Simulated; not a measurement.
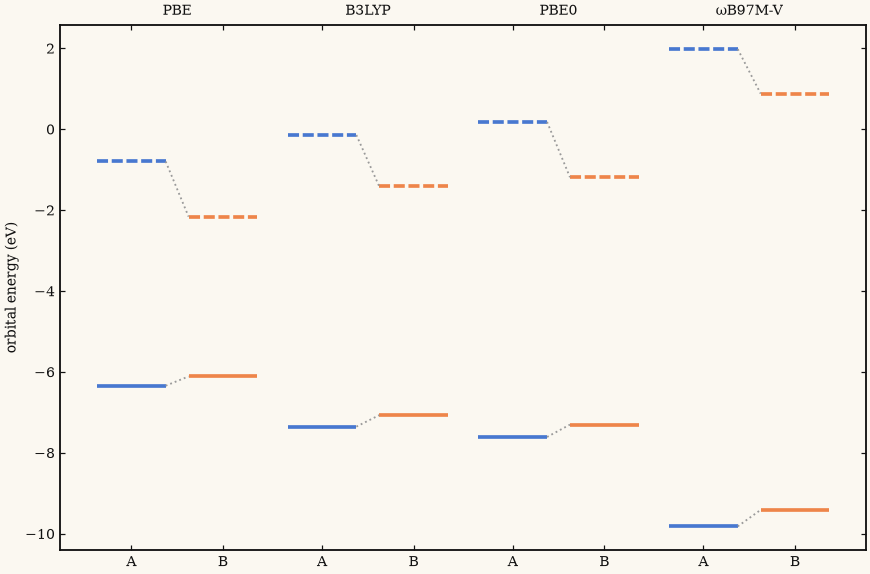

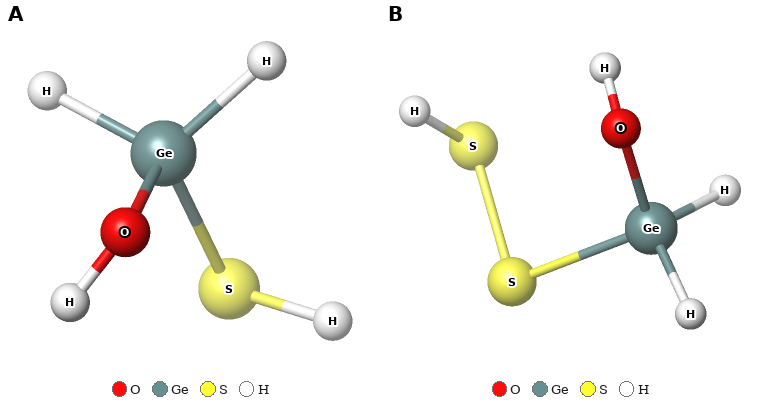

One change: A, GeH₄SO (SMILES [OH][GeH2][SH]), becomes B, GeH₄S₂O (SMILES [OH][GeH2][S]S). H on S is replaced by SH. HOMO (solid) and LUMO (dashed) computed in def2-TZVPP at PBE0-D4/def2-TZVP geometries, both minima by their frequencies, gas phase. Empty levels above zero depend strongly on the basis.

What does the change do to HOMO and LUMO?

Answer. PBE: the HOMO rises by 0.23 eV, the LUMO falls by 1.36 eV, and the separation goes from 5.54 to 3.95 eV. B3LYP: the HOMO rises by 0.28 eV, the LUMO falls by 1.27 eV, and the separation goes from 7.21 to 5.65 eV. PBE0: the HOMO rises by 0.31 eV, the LUMO falls by 1.37 eV, and the separation goes from 7.79 to 6.12 eV. ωB97M-V: the HOMO rises by 0.41 eV, the LUMO falls by 1.10 eV, and the separation goes from 11.80 to 10.29 eV.

Do the functionals agree on the effect?

Answer. They agree on the direction for both levels; the HOMO shift lies between 0.23 and 0.41 eV and the LUMO shift between −1.37 and −1.10 eV, while the separations themselves differ by up to 6.3 eV between functionals.

Known limits of this run: one conformer of each flexible molecule.
